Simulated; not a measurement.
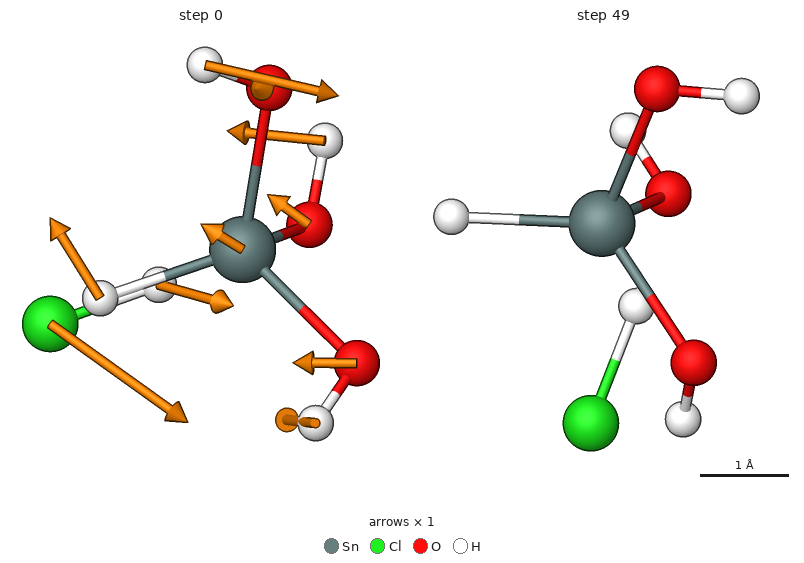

The structure of SnH5O3Cl before (left) and after (right) a relaxation, at one scale. The orange arrows give the displacements, at their true length.

The picture is a ball-and-stick view, seen from a free direction.

The run was meant to prepare an end point of a later path (reaction) calculation, from a guessed geometry; whether the relaxed structure still is that end point isn't judged here.

These are results of RKS PBE-D4/def2-SVP, not measurements. Set-up: no spin polarisation; force threshold 0.03 eV/Å; at most 50 steps.

Question: Describe what moved and what it gained.

Answer: The relaxation stopped without meeting its thresholds, so the last structure isn't shown to be converged. It used up its limit of 50 steps. The Cl atom moves most after the best rigid fit: 2.01 Å. By element the largest moves are Cl 2.01 Å, H 1.58 Å, O 0.75 Å, Sn 0.58 Å. Among the contacts that change: H–O 2.197 → 1.411 Å, H–Sn 3.169 → 2.596 Å, Cl–Sn 3.615 → 3.290 Å, O–Sn 1.980 → 2.089 Å. Among the angles between lasting bonds that change: O–Sn–H 111.1° → 124.2°, H–Sn–O 120.6° → 110.8°, O–Sn–O 98.4° → 105.6°. Among other motions, groups turn about O–Sn by about 150°, O–Sn by about 85°, O–Sn by about 65°. After 42 accepted moves (49 points after the start) the energy has fallen by 46.5 kJ/mol. The largest force component goes from 0.72 to 0.12 eV/Å. The line search rejected the trial steps at points 6, 10, 14, 18, 21, 27, 30 of the run, counted from 0. The run took 59 s on 4 threads of Arm Neoverse V1, on a shared host, peak memory 0.17 GiB.
